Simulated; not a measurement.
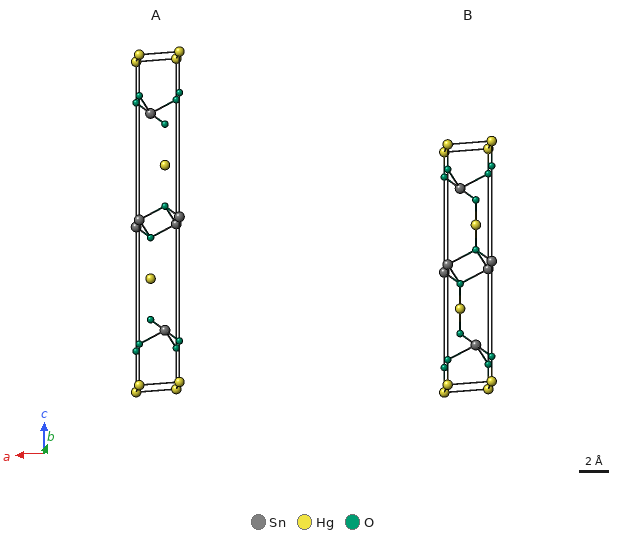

Two geometries of solid SnHgO$_{2}$ (a generated structure, set up in R-3m) (coarse preliminary run), drawn at one scale. One is the start of a relaxation, the other its converged end. The picture is a ball-and-stick view of the conventional cell (3 times the calculation's cell), seen from a free direction. Lengths and directions refer to the drawn axes.

Method: DFT LDA, scalar-relativistic, plane waves, PAW. Settings: plane-wave cutoff 420 eV; k-point mesh 6 × 6 × 6; occupations gaussian; smearing width 0.1 eV; no spin polarisation; cell and atoms relaxed; force threshold 0.05 eV/Å; at most 80 steps.

Which one is relaxed?

Structure A is the relaxed one. The largest moves relative to the cell, 0.49 Å, are those of O atoms. Sn and Hg stay in place. Cell: a = b 3.472 → 3.170 Å (−8.7 %), c 17.259 → 23.728 Å (+37.5 %). Volume +14.6 %. Near-neighbour distances that change, for instance: Hg–O 1.789 → 2.947 Å, O–Sn 2.281 → 2.089 Å. Bonds break: Hg–O (1.79 → 2.95 Å). The space group stays R-3m (No. 166). Over 16 accepted moves (20 points after the start) the energy falls by 836 meV per atom. Largest force component: 4.5 eV/Å at the start, 0.034 eV/Å at the end. Pressure: 33.44 GPa at the start and 0.01 GPa at the end. The line search rejected the trial step at point 11 of the run. At 3 points the geometry stayed and the basis and grid were re-selected for the new cell (energy shift of 64.6 meV per atom at most each time).

Run time: the LDA cell relaxation behind this (4 atoms in its input) needed 49 s of wall time on one thread (processor not recorded). The program was a development build.
